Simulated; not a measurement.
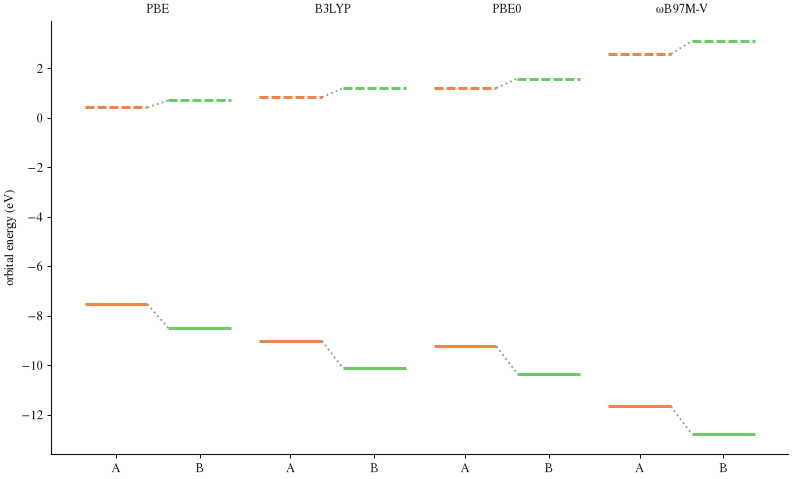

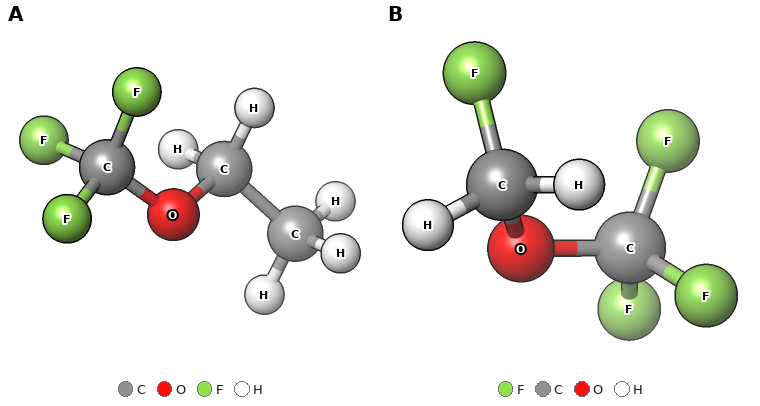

One change: A, C₃H₅F₃O (SMILES CCOC(F)(F)F), becomes B, C₂H₂F₄O (SMILES FCOC(F)(F)F). CH₃ on C is replaced by F. HOMO (solid) and LUMO (dashed) computed in def2-TZVPP at PBE0-D4/def2-TZVP geometries, both minima by their frequencies, gas phase. Empty levels above zero depend strongly on the basis.

Q: What does the change do to HOMO and LUMO?

A: PBE: the HOMO falls by 0.96 eV, the LUMO rises by 0.28 eV, and the separation goes from 7.96 to 9.20 eV. B3LYP: the HOMO falls by 1.10 eV, the LUMO rises by 0.35 eV, and the separation goes from 9.86 to 11.31 eV. PBE0: the HOMO falls by 1.11 eV, the LUMO rises by 0.38 eV, and the separation goes from 10.45 to 11.93 eV. ωB97M-V: the HOMO falls by 1.13 eV, the LUMO rises by 0.51 eV, and the separation goes from 14.26 to 15.90 eV.

Q: Do the functionals agree on the effect?

A: They agree on the direction for both levels; the HOMO shift lies between −1.13 and −0.96 eV and the LUMO shift between 0.28 and 0.51 eV, while the separations themselves differ by up to 6.7 eV between functionals.

Note: one conformer of each flexible molecule.
